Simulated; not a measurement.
Single-point calculation of CsW$_{2}$

System: CsW$_{2}$ (Fd-3m, 6 atoms in the cell).
Method: DFT, PBE, plane waves, PAW, no spin polarisation.

The structure was made by swapping elements on the sites of another compound; it need not be a known phase. Figures and captions count atoms from 1; the log counts them from 0 in places.

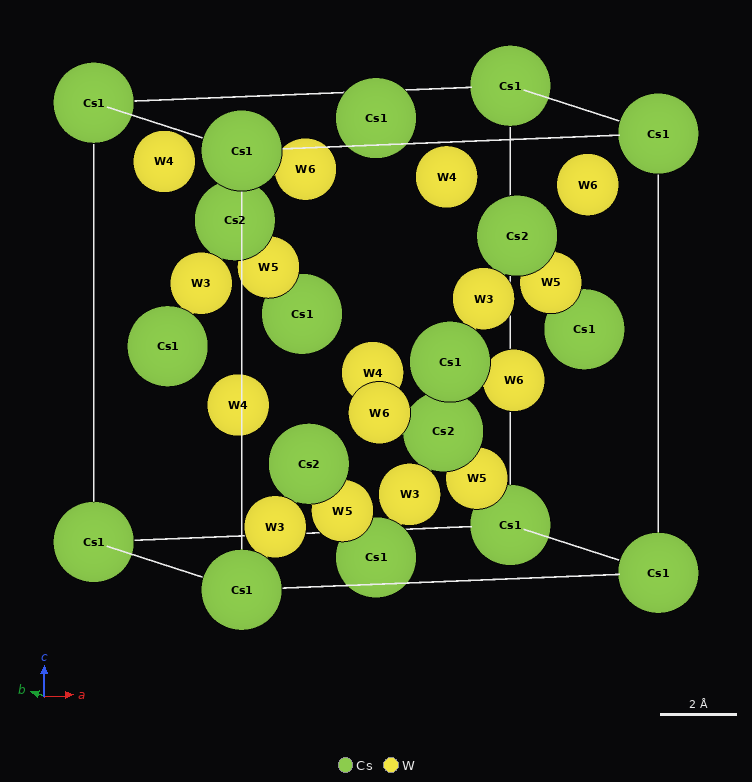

**Figure 1.** The structure (spheres-only view of the cell 4 times as large as that of the calculation, set on its symmetry axes, seen slightly off an axis; atoms are numbered from 1 in the order of the input).

Input:
```yaml
crystal:
  lattice:
    - [0.0, 5.8275491829, 5.8275491829]
    - [5.8275491829, 0.0, 5.8275491829]
    - [5.8275491829, 5.8275491829, 0.0]
  atoms:
    - { symbol: Cs, position: [0.0, 0.0, 0.0] }
    - { symbol: Cs, position: [0.25, 0.25, 0.25] }
    - { symbol: W, position: [0.125, 0.125, 0.125] }
    - { symbol: W, position: [0.625, 0.125, 0.125] }
    - { symbol: W, position: [0.125, 0.125, 0.625] }
    - { symbol: W, position: [0.125, 0.625, 0.125] }
basis:
  ecutwfc: 420
kpoints:
  mp_grid: { grid: [4, 4, 4] }
hamiltonian:
  xc: pbe
scf:
  occupations: { method: gaussian, width: 0.1 }
  n_extra_bands: 16
output:
  forces: true
  eigenvalues: true
  stress: true
```

Hardware: 1 thread of Intel Xeon @ 2.90GHz (Ice Lake), 192 GiB of memory available, shared host.

Launch command:
```bash
dft run input.yaml --threads 1 --pin off --max-ram 2560MiB --backend cpu --events-out ev --progress --plain --runs-dir out
```

The program's output:
```
scf.n_extra_bands = 16 over 37 filled bands (N_el = 74.0): the run solves 53 bands
Engine: dft, x86_64-unknown-linux-gnu
Pseudopotentials: kind: paw
Pseudopotential: Cs, paw, valence charge 9, recommended cutoff 420 eV (normal), Cs.paw
Pseudopotential: W, paw, valence charge 14, recommended cutoff 420 eV (normal), W.paw
Functional definition: PBE
  parameter kappa = 0.804
  parameter beta = 0.06672455060314922
  exchange = pbe_x(kappa = kappa, mu = beta*pi^2/3)
  correlation = pbe_c(beta = beta)
Crystal: 6 atoms, lattice volume = 395.811 Å³
Basis set: ecut = 420 eV, 7799 PW (Γ), exchange–correlation on 120×120×120 points (8 copies of the dense FFT grid, shifted against one another)
Bands: 53, of which v1, the nominal top of the filled ones, is band 37 counted from 1 (36 counted from 0)
Symmetry: 48 space group operations
Space group: Fd-3m (ITA 227), of the structure as read, at distance tolerance 7.3e-5 Å
k-points: 8 of 64
Non-local potential: Cs, projectors of the file, l = 0: 3, l = 1: 2, l = 2: 2, l = 3: 2
Non-local potential: W, projectors of the file, l = 0: 3, l = 1: 2, l = 2: 2, l = 3: 1
PAW form: soft (Blöchl's): semilocal exchange-correlation on the pseudo side does not see the compensation charge
PAW one-centre angular grid: Cs, 194 points (default); XC on 64 Gauss nodes
PAW one-centre angular grid: W, 590 points (default); XC on 64 Gauss nodes
Initial density: superposition of atomic densities (neutral atoms: chi_scale 0, normalization atom), corrected by the library's trained network
Initial wavefunctions: pseudopotential atomic-orbital guess
Functional: x = pbe(κ = 0.804, μ = 0.2195149727645171), c = pbe(β = 0.06672455060314922)
SCF iter   1: F=—  HF=-52851.119265 eV  |F-HF|=—  |Δ(HF+E_count)|=         —  Δρ=6.11e-2  dr2=3.54e1  ethr=1.77e-3  ⟨swp⟩=10.2  Hψ=2174  notcnv=0
preconditioner: auto → LDOS  [metal: Δε(μ)=0.020 eV  Ē_g=6.468 eV  σ=0.100 eV  W_gap=0.11  n_scr=58 (ndim 8)  ℏωp=11.5 eV  f_vac=0.444  D(μ)=13.39/eV (n_scr^D=112)  β→1.0]
SCF iter   2: F=—  HF=-52843.711148 eV  |F-HF|=—  |Δ(HF+E_count)|=    7.41e0  Δρ=2.92e-2  dr2=2.55e0  ethr=1.77e-3  ⟨swp⟩=4.0  Hψ=1140  notcnv=0  defer=66
SCF iter   3: F=—  HF=-52843.456224 eV  |F-HF|=—  |Δ(HF+E_count)|=   2.55e-1  Δρ=1.43e-2  dr2=6.73e-1  ethr=1.77e-3  ⟨swp⟩=2.9  Hψ=757  notcnv=0  defer=66
SCF iter   4: F=—  HF=-52843.315728 eV  |F-HF|=—  |Δ(HF+E_count)|=   1.40e-1  Δρ=5.52e-3  dr2=8.62e-2  ethr=9.09e-4  ⟨swp⟩=4.1  Hψ=812  notcnv=0  defer=53
SCF iter   5: F=—  HF=-52843.303227 eV  |F-HF|=—  |Δ(HF+E_count)|=   1.25e-2  Δρ=9.41e-4  dr2=7.16e-3  ethr=1.17e-4  ⟨swp⟩=2.6  Hψ=635  notcnv=0  defer=51
SCF iter   6: F=—  HF=-52843.303499 eV  |F-HF|=—  |Δ(HF+E_count)|=   2.73e-4  Δρ=2.89e-4  dr2=3.98e-4  ethr=9.68e-6  ⟨swp⟩=2.0  Hψ=522  notcnv=0  defer=51
SCF iter   7: F=—  HF=-52843.303648 eV  |F-HF|=—  |Δ(HF+E_count)|=   1.49e-4  Δρ=6.94e-5  dr2=2.80e-5  ethr=5.38e-7  ⟨swp⟩=2.1  Hψ=528  notcnv=0  defer=51
SCF iter   8: F=—  HF=-52843.303560 eV  |F-HF|=—  |Δ(HF+E_count)|=   8.75e-5  Δρ=8.30e-6  dr2=2.90e-7  ethr=3.78e-8  ⟨swp⟩=2.0  Hψ=543  notcnv=0  defer=51
SCF iter   9: F=-52843.303560 eV  HF=-52843.303560 eV  |F-HF|=1.11e-9  |Δ(HF+E_count)|=   1.82e-7  Δρ=1.65e-6  dr2=1.42e-8  ethr=1.35e-10  ⟨swp⟩=14.1  Hψ=2283  notcnv=0
SCF 1 converged in 9 iterations: F = -52843.303560 eV  dr2 = 1.42e-8
  greatest PAW one-centre occupation: 0.999 electrons in one spin orbital (limit 2), on the W atom at site 5 (counted from 0), in its partial waves of l = 0
```

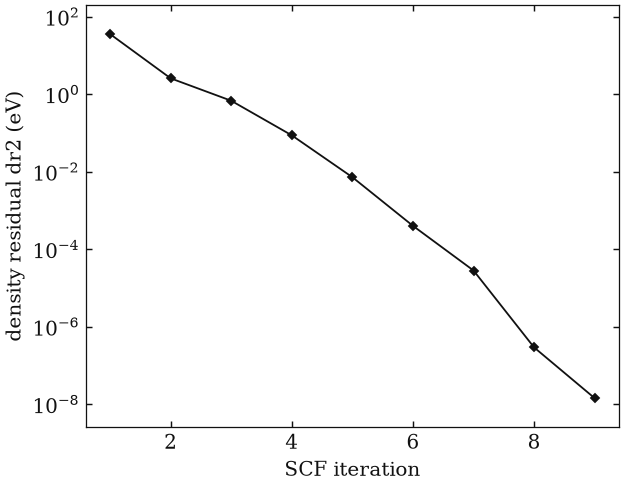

**Figure 2.** Convergence of the self-consistent field: density residual dr2 against the SCF iteration. The residual falls at every step.

```
SCF converged after 9 iterations
Free energy (F): -52843.303560 eV
Harris-Foulkes:  -52843.303560 eV  (|F-HF|=1.11e-9)
Internal energy: -52843.220347 eV  (E = F + TS)
E sigma→0 (E₀):  -52843.261954 eV
Entropy (-TS):   -0.083213 eV (-13.869 meV/atom)
Fermi energy:    2.128762 eV
--- Per-component energies (eV) ---
  E_band       = -1587.165797
  E_kinetic    = 2085.659422
  E_local      = -10296.830814  (includes V_loc(G=0)·N_el)
  E_nonlocal   = 87.980760
  E_hartree    = 4133.578156
  E_xc         = -1396.786860
  E_vxc        = -1183.544969  (∫ρ·V_xc dr)
  E_paw        = -44390.020802  (= ΣΔE_a)
  E_vpaw       = -547.588983  (= ΣTr[D̂ρ^β])
  E_aug_tail   = -0.000230  (compensation charges beyond the density's cutoff)
  E_ewald      = -3066.799979
  E_smearing   = -0.083213  (= −TS)
  E_closure    = -0.000000  (closes the sum)
  Σ components = -52843.303560   (vs F -52843.303560, Δ=0.00e0)
--- Forces (eV/Å), atoms counted from 1 ---
  atom   1  Cs    -0.00000000    -0.00000000     0.00000000
  atom   2  Cs    -0.00000000    -0.00000000     0.00000000
  atom   3  W      0.00000000    -0.00000000     0.00000000
  atom   4  W      0.00000000    -0.00000000     0.00000000
  atom   5  W      0.00000000    -0.00000000    -0.00000000
  atom   6  W      0.00000000    -0.00000000     0.00000000
  max |Σ_I F_I| component: 1.16e-18 eV/Å
--- Stress (GPa, compression-positive) ---
        0.001728       0.000000       0.000000
        0.000000       0.001728      -0.000000
        0.000000      -0.000000       0.001728
  P = ⅓ Tr σ = 0.0017 GPa (0.017 kbar)
--- Band table (eV; the first three rows and the last of 8) ---
  k-point 0: bands = ["-71.7346", "-71.7339", "-71.7339", "-71.7339", "-36.0949", "-36.0949", "-36.0949", "-36.0944", "-36.0944", "-36.0893", "-36.0893", "-36.0893", "-36.0698", "-35.9939", "-35.9939", "-35.9939", "-20.9812", "-20.4107", "-8.8694", "-8.8694", "-8.8694", "-7.4938", "-7.4938", "-7.4938", "0.1787", "0.3027", "0.3027", "0.5952", "0.5952", "0.5952", "1.6021", "1.6021", "1.6021", "2.1314", "2.1314", "2.1314", "2.4781", "2.4781", "2.6366", "2.6366", "2.6366", "2.7459", "2.7459", "2.7459", "3.6865", "3.6865", "3.7318", "4.4949", "4.4949", "4.4949", "5.6810", "5.6810", "5.6810"]
  k-point 1: bands = ["-71.7345", "-71.7340", "-71.7339", "-71.7339", "-36.0947", "-36.0946", "-36.0946", "-36.0938", "-36.0938", "-36.0900", "-36.0900", "-36.0893", "-36.0619", "-36.0021", "-35.9940", "-35.9940", "-20.9247", "-20.4740", "-8.8467", "-8.8467", "-8.7061", "-7.6869", "-7.5315", "-7.5315", "0.3394", "0.3993", "0.3993", "0.7212", "0.7212", "0.8559", "1.5274", "1.6766", "1.6766", "1.9001", "1.9001", "2.1294", "2.3236", "2.3563", "2.3563", "2.4365", "2.4365", "2.6795", "2.6795", "2.7444", "3.3667", "4.0645", "4.0645", "4.4515", "4.6676", "4.6676", "5.3702", "5.6311", "5.6311"]
  k-point 2: bands = ["-71.7344", "-71.7341", "-71.7339", "-71.7339", "-36.0946", "-36.0946", "-36.0946", "-36.0924", "-36.0924", "-36.0913", "-36.0913", "-36.0893", "-36.0508", "-36.0135", "-35.9941", "-35.9941", "-20.8451", "-20.5602", "-8.8228", "-8.8228", "-8.4347", "-7.9872", "-7.5704", "-7.5704", "0.4633", "0.4633", "0.5768", "1.0462", "1.0462", "1.2234", "1.3211", "1.4380", "1.4380", "1.8152", "1.8152", "2.0703", "2.1274", "2.1430", "2.1430", "2.4032", "2.4032", "2.6721", "2.6721", "2.7430", "2.9676", "4.2582", "4.2582", "4.3405", "4.7312", "4.7312", "5.2066", "6.3306", "6.3306"]
  k-point 7: bands = ["-71.7343", "-71.7343", "-71.7339", "-71.7339", "-36.0944", "-36.0944", "-36.0933", "-36.0933", "-36.0919", "-36.0919", "-36.0906", "-36.0906", "-36.0322", "-36.0322", "-35.9944", "-35.9944", "-20.7049", "-20.7049", "-8.7757", "-8.7757", "-8.2034", "-8.2034", "-7.6447", "-7.6447", "0.7513", "0.7513", "0.8555", "0.8555", "1.0001", "1.0001", "1.5266", "1.5266", "1.5317", "1.5317", "1.8105", "1.8105", "2.0504", "2.0504", "2.3239", "2.3239", "2.4208", "2.4208", "2.5076", "2.5076", "3.7495", "3.7495", "4.0093", "4.0093", "5.1381", "5.1381", "5.5673", "5.5673", "6.2677"]
```

Results in brief:

- outcome: converged
- space group (tolerance 0.01 Å): Fd-3m (227)
- electrons treated: 74
- free energy: −52843.3036 eV
- Fermi energy: 2.129 eV
- gap on the k-point mesh: none (metallic)
- pressure: 0.00 GPa
- largest force (length of the vector): under 0.001 eV/Å
- wall time: 12 s
- peak memory: 0.68 GiB

Notes:

Settings chosen away from the usual ones: kpoints.mp_grid.grid set to [4, 4, 4] (from [6, 6, 6]); scf.n_extra_bands set to 16. These settings are looser than, or depart from, a standard set-up, so the numbers are not reference values for this system. Spin–orbit coupling is left out, which matters for W.
